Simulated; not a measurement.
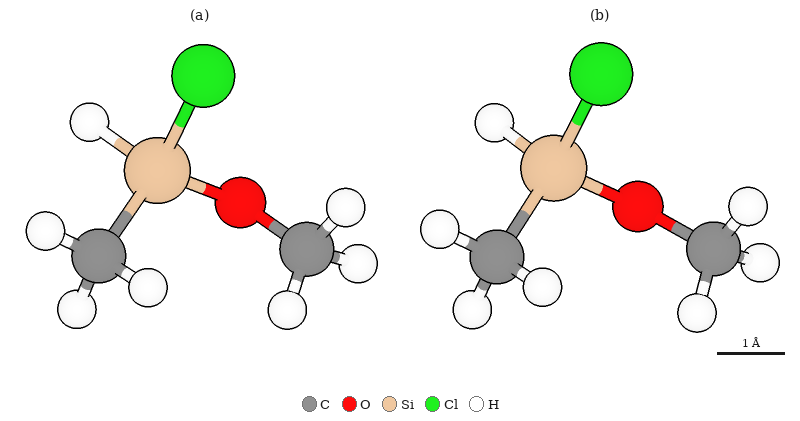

The structure of C2H7ClOSi (coarse preliminary run) before (left) and after (right) a relaxation, at one scale.

The picture is a ball-and-stick view, seen at a tilt.

The start comes from a force field.

Level of theory: RKS PBE-D4/def2-SVP. Set-up: force threshold 0.03 eV/Å; at most 200 steps.

Question: Summarise the run.

Answer: Over 6 accepted moves (7 points after the start) the energy falls by 9.11 kcal/mol. The largest force component goes from 3.6 to 0.011 eV/Å. The line search rejected the trial step at point 6 of the run, counted from 0. An H atom moves most after the best rigid fit: 0.15 Å. Largest moves by element: H 0.15 Å, C 0.11 Å, Cl 0.10 Å, O 0.08 Å, Si 0.07 Å. Near-neighbour distances that change, for instance: C–H 1.040 → 1.109 Å, C–O 1.370 → 1.417 Å, H–Si 1.540 → 1.494 Å, C–H 1.070 → 1.114 Å. Bond angles that change, for instance: H–C–H 101.4° → 108.3°, C–O–Si 117.7° → 124.5°, O–Si–C 118.0° → 112.8°. The run took roughly 16 core-seconds on a shared host.
